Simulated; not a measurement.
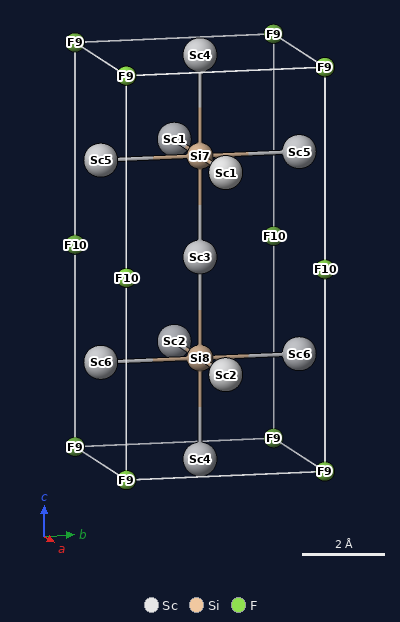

*The structure as given in the input (ball-and-stick view of the cell of the calculation, seen slightly off an axis; atoms are numbered from 1 in the order of the input).*

## Run report: Sc$_{3}$SiF, single-point calculation

- system: Sc$_{3}$SiF (Pm-3m, 10 atoms in the cell)
- method: DFT PBE, scalar-relativistic, plane waves, PAW, no spin polarisation

The structure was made by a generator, so it may or may not be a known phase. Figures and captions count atoms from 1; the log counts them from 0 in places.

**Input**
```yaml
crystal:
  lattice:
    - [-5.0621686552, 0.0, 0.0]
    - [0.0, 0.0, -5.0621686552]
    - [0.0, -10.1243373104, 0.0]
  atoms:
    - { symbol: Sc, position: [1.0, 0.5, 0.75] }
    - { symbol: Sc, position: [1.0, 0.5, 0.25] }
    - { symbol: Sc, position: [0.5, 0.5, 0.5] }
    - { symbol: Sc, position: [0.5, 0.5, 1.0] }
    - { symbol: Sc, position: [0.5, 1.0, 0.75] }
    - { symbol: Sc, position: [0.5, 1.0, 0.25] }
    - { symbol: Si, position: [0.5, 0.5, 0.75] }
    - { symbol: Si, position: [0.5, 0.5, 0.25] }
    - { symbol: F, position: [1.0, 0.0, 1.0] }
    - { symbol: F, position: [0.0, 0.0, 0.5] }
basis:
  ecutwfc: 420
kpoints:
  mp_grid: { grid: [4, 4, 2] }
hamiltonian:
  xc: pbe
scf:
  occupations: { method: gaussian, width: 0.2 }
  lower_state_search: "off"
output:
  forces: true
  stress: true
  eigenvalues: true
```

Machine: 1 thread of Intel Xeon @ 2.70GHz, 189 GiB of memory available, shared host.

Run as:
```bash
dft run input.yaml --threads 1 --pin off --max-ram 2560MiB --backend cpu --events-out ev --progress --plain --runs-dir out
```

**The program's output**
```
Engine: dft, x86_64-unknown-linux-gnu
Pseudopotentials: kind: paw
Pseudopotential: Sc, paw, valence charge 11, recommended cutoff 420 eV (normal), Sc.paw
Pseudopotential: Si, paw, valence charge 4, recommended cutoff 420 eV (normal), Si.paw
Pseudopotential: F, paw, valence charge 7, recommended cutoff 420 eV (normal), F.paw
Functional definition: PBE
  parameter kappa = 0.804
  parameter beta = 0.06672455060314922
  exchange = pbe_x(kappa = kappa, mu = beta*pi^2/3)
  correlation = pbe_c(beta = beta)
Crystal: 10 atoms, lattice volume = 259.442 Å³
Basis set: ecut = 420 eV, 5077 PW (Γ), exchange–correlation on 72×72×144 points (8 copies of the dense FFT grid, shifted against one another)
Bands: 54, of which v1, the nominal top of the filled ones, is band 44 counted from 1 (43 counted from 0)
Symmetry: 32 space group operations
Space group: Pm-3m (ITA 221), of the structure as read, at distance tolerance 6.4e-5 Å
k-points: 12 of 32
Non-local potential: Sc, projectors of the file, l = 0: 3, l = 1: 2, l = 2: 3, l = 3: 1
Non-local potential: Si, projectors of the file, l = 0: 2, l = 1: 2, l = 2: 2
Non-local potential: F, projectors of the file, l = 0: 2, l = 1: 2, l = 2: 1
PAW form: soft (Blöchl's): semilocal exchange-correlation on the pseudo side does not see the compensation charge
PAW one-centre angular grid: Sc, 590 points (default); XC on 64 Gauss nodes
PAW one-centre angular grid: Si, 110 points (default); XC on 64 Gauss nodes
PAW one-centre angular grid: F, 110 points (default); XC on 64 Gauss nodes
Initial density: superposition of atomic densities (neutral atoms: chi_scale 0, normalization atom), corrected by the library's trained network
Initial wavefunctions: pseudopotential atomic-orbital guess
Functional: x = pbe(κ = 0.804, μ = 0.2195149727645171), c = pbe(β = 0.06672455060314922)
SCF iter   1: F=—  HF=-15699.740924 eV  |F-HF|=—  |Δ(HF+E_count)|=         —  Δρ=1.14e-2  dr2=3.57e-1  ethr=1.77e-3  ⟨swp⟩=6.5  Hψ=2704  notcnv=0
preconditioner: auto → Kerker (q_TF=auto, 2.278 Å⁻¹)  [metal: Δε(μ)=0.055 eV  Ē_g=3.432 eV  σ=0.200 eV  W_gap=0.15  n_scr=54 (ndim 8)  ℏωp=13.8 eV  f_vac=0.000  D(μ)=21.10/eV (n_scr^D=240)]
SCF iter   2: F=—  HF=-15699.704125 eV  |F-HF|=—  |Δ(HF+E_count)|=   3.68e-2  Δρ=4.49e-3  dr2=7.40e-2  ethr=4.06e-4  ⟨swp⟩=2.0  Hψ=800  notcnv=0
SCF iter   3: F=—  HF=-15699.699990 eV  |F-HF|=—  |Δ(HF+E_count)|=   4.14e-3  Δρ=1.27e-3  dr2=7.81e-3  ethr=8.40e-5  ⟨swp⟩=2.0  Hψ=799  notcnv=0
SCF iter   4: F=—  HF=-15699.700860 eV  |F-HF|=—  |Δ(HF+E_count)|=   8.70e-4  Δρ=3.09e-4  dr2=3.39e-4  ethr=8.88e-6  ⟨swp⟩=2.0  Hψ=814  notcnv=0
SCF iter   5: F=—  HF=-15699.700973 eV  |F-HF|=—  |Δ(HF+E_count)|=   1.13e-4  Δρ=8.61e-5  dr2=2.70e-5  ethr=3.85e-7  ⟨swp⟩=2.0  Hψ=895  notcnv=0
SCF iter   6: F=—  HF=-15699.700636 eV  |F-HF|=—  |Δ(HF+E_count)|=   3.38e-4  Δρ=3.11e-5  dr2=2.87e-6  ethr=3.07e-8  ⟨swp⟩=3.0  Hψ=1346  notcnv=0
SCF iter   7: F=—  HF=-15699.700637 eV  |F-HF|=—  |Δ(HF+E_count)|=   1.28e-6  Δρ=9.07e-6  dr2=2.33e-7  ethr=3.26e-9  ⟨swp⟩=2.6  Hψ=1112  notcnv=0
SCF iter   8: F=-15699.700637 eV  HF=-15699.700637 eV  |F-HF|=3.46e-9  |Δ(HF+E_count)|=   1.56e-7  Δρ=2.24e-6  dr2=3.00e-8  ethr=1.14e-10  ⟨swp⟩=7.1  Hψ=2373  notcnv=0
SCF 1 converged in 8 iterations: F = -15699.700637 eV  dr2 = 3.00e-8
  greatest PAW one-centre occupation: 0.998 electrons in one spin orbital (limit 2), on the Sc atom at site 3 (counted from 0), in its partial waves of l = 0
```

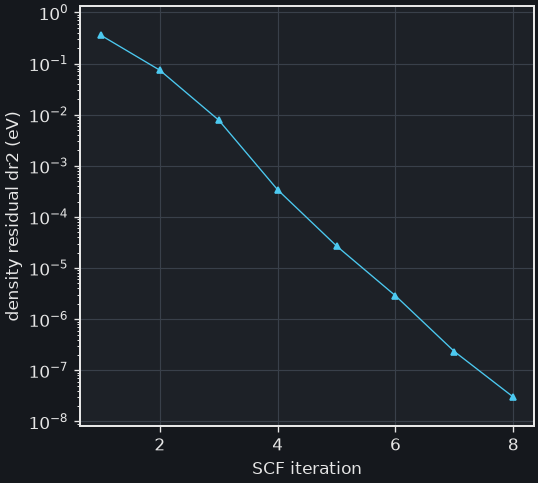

*Convergence of the self-consistent field: density residual dr2 against the SCF iteration.*

The residual falls at every step.

```
SCF converged after 8 iterations
Free energy (F): -15699.700637 eV
Harris-Foulkes:  -15699.700637 eV  (|F-HF|=3.46e-9)
Internal energy: -15699.285274 eV  (E = F + TS)
E sigma→0 (E₀):  -15699.492955 eV
Entropy (-TS):   -0.415363 eV (-41.536 meV/atom)
Fermi energy:    6.070726 eV
--- Per-component energies (eV) ---
  E_band       = -1300.129270
  E_kinetic    = 2050.822739
  E_local      = -7405.037350  (includes V_loc(G=0)·N_el)
  E_nonlocal   = 703.098750
  E_hartree    = 2625.623384
  E_xc         = -892.201105
  E_vxc        = -1067.424102  (∫ρ·V_xc dr)
  E_paw        = -7158.942202  (= ΣΔE_a)
  E_vpaw       = -832.837209  (= ΣTr[D̂ρ^β])
  E_aug_tail   = 0.004113  (compensation charges beyond the density's cutoff)
  E_ewald      = -5622.653603
  E_smearing   = -0.415363  (= −TS)
  E_closure    = -0.000000  (closes the sum)
  Σ components = -15699.700637   (vs F -15699.700637, Δ=0.00e0)
--- Forces (eV/Å), atoms counted from 1 ---
  atom   1  Sc     0.00000000     0.00000000     0.00000000
  atom   2  Sc     0.00000000     0.00000000     0.00000000
  atom   3  Sc    -0.00000000     0.00000000     0.00000000
  atom   4  Sc    -0.00000000     0.00000000     0.00000000
  atom   5  Sc     0.00000000     0.00000000     0.00000000
  atom   6  Sc     0.00000000     0.00000000     0.00000000
  atom   7  Si     0.00000000     0.00000000     0.00000000
  atom   8  Si     0.00000000     0.00000000     0.00000000
  atom   9  F     -0.00000000    -0.00000000     0.00000000
  atom  10  F     -0.00000000    -0.00000000     0.00000000
  max |Σ_I F_I| component: 1.18e-28 eV/Å
--- Stress (GPa, compression-positive) ---
        0.149003       0.000000      -0.000000
        0.000000       0.148926       0.000000
        0.000000       0.000000       0.149003
  P = ⅓ Tr σ = 0.1490 GPa (1.490 kbar)
--- Band table (eV; the first three rows and the last of 12) ---
  k-point 0: bands = ["-44.1413", "-44.1349", "-44.1284", "-44.1222", "-44.1222", "-44.1222", "-22.8622", "-22.8622", "-22.8622", "-22.8502", "-22.8478", "-22.8478", "-22.8408", "-22.8408", "-22.8337", "-22.8327", "-22.8327", "-22.8327", "-22.6249", "-22.6117", "-22.6117", "-22.6053", "-22.6053", "-22.6053", "-15.6632", "-15.6617", "-2.4913", "-2.0073", "2.4233", "2.6280", "2.6280", "2.6280", "2.6302", "2.6302", "2.7081", "4.3472", "4.3957", "4.3957", "5.0686", "5.0686", "5.0686", "5.4478", "5.4478", "5.4478", "5.6107", "5.7626", "5.7626", "5.7947", "5.9557", "6.2148", "6.2148", "6.5787", "7.2295", "7.4604"]
  k-point 1: bands = ["-44.1388", "-44.1388", "-44.1246", "-44.1246", "-44.1222", "-44.1222", "-22.8566", "-22.8566", "-22.8566", "-22.8566", "-22.8564", "-22.8564", "-22.8352", "-22.8352", "-22.8352", "-22.8352", "-22.8332", "-22.8332", "-22.6149", "-22.6149", "-22.6085", "-22.6085", "-22.6085", "-22.6085", "-15.6624", "-15.6624", "-2.2693", "-2.2693", "2.4933", "2.4933", "2.6289", "2.6289", "2.6289", "2.6289", "3.5748", "3.5748", "4.6243", "4.6243", "4.6243", "4.6243", "5.0666", "5.0666", "5.5245", "5.5245", "5.9443", "5.9443", "5.9443", "5.9443", "6.0353", "6.0353", "6.0774", "6.0774", "7.4986", "7.4986"]
  k-point 2: bands = ["-44.1388", "-44.1330", "-44.1284", "-44.1246", "-44.1240", "-44.1222", "-22.8729", "-22.8566", "-22.8566", "-22.8564", "-22.8450", "-22.8443", "-22.8418", "-22.8408", "-22.8352", "-22.8352", "-22.8332", "-22.8102", "-22.6643", "-22.6153", "-22.6148", "-22.6085", "-22.6085", "-22.5782", "-15.6624", "-15.6613", "-2.2693", "-1.7592", "2.2474", "2.3473", "2.4933", "2.6289", "2.6289", "2.6303", "3.0318", "3.5748", "3.6010", "4.1674", "4.6243", "4.6243", "5.0666", "5.5245", "5.8706", "5.9443", "5.9443", "5.9996", "6.0353", "6.0774", "6.1056", "6.2850", "6.6229", "6.7300", "7.1456", "7.2456"]
  k-point 11: bands = ["-44.1285", "-44.1285", "-44.1284", "-44.1284", "-44.1284", "-44.1284", "-22.8852", "-22.8852", "-22.8722", "-22.8722", "-22.8722", "-22.8722", "-22.8106", "-22.8106", "-22.8106", "-22.8106", "-22.7980", "-22.7980", "-22.7220", "-22.7220", "-22.5847", "-22.5847", "-22.5632", "-22.5632", "-15.6608", "-15.6608", "-1.1844", "-1.1844", "2.1875", "2.1875", "2.1875", "2.1875", "2.5739", "2.5739", "2.8953", "2.8953", "2.8953", "2.8953", "3.2230", "3.2230", "6.0812", "6.0812", "6.7313", "6.7313", "6.7313", "6.7313", "6.8439", "6.8439", "6.8439", "6.8439", "7.0373", "7.0373", "7.0373", "7.0373"]
```

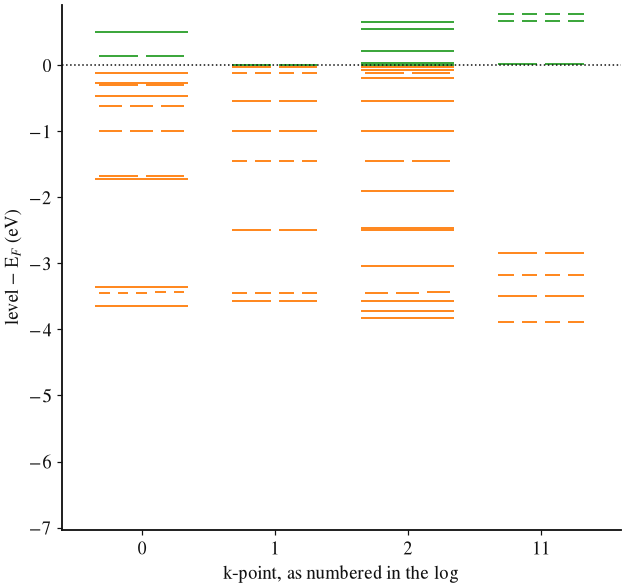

*Kohn–Sham levels near the Fermi level (dotted) at the few k-points that the log prints; levels within 0.02 eV of each other stand side by side.*

The system is metallic on the full mesh.

**Key numbers**

- outcome: converged
- space group (tolerance 0.01 Å): Pm-3m (221)
- electrons treated: 88
- free energy: −15699.7006 eV
- Fermi energy: 6.071 eV
- gap on the k-point mesh: none (metallic)
- pressure: 0.15 GPa
- largest force (length of the vector): under 0.001 eV/Å
- wall time: 20 s
- peak memory: 0.54 GiB
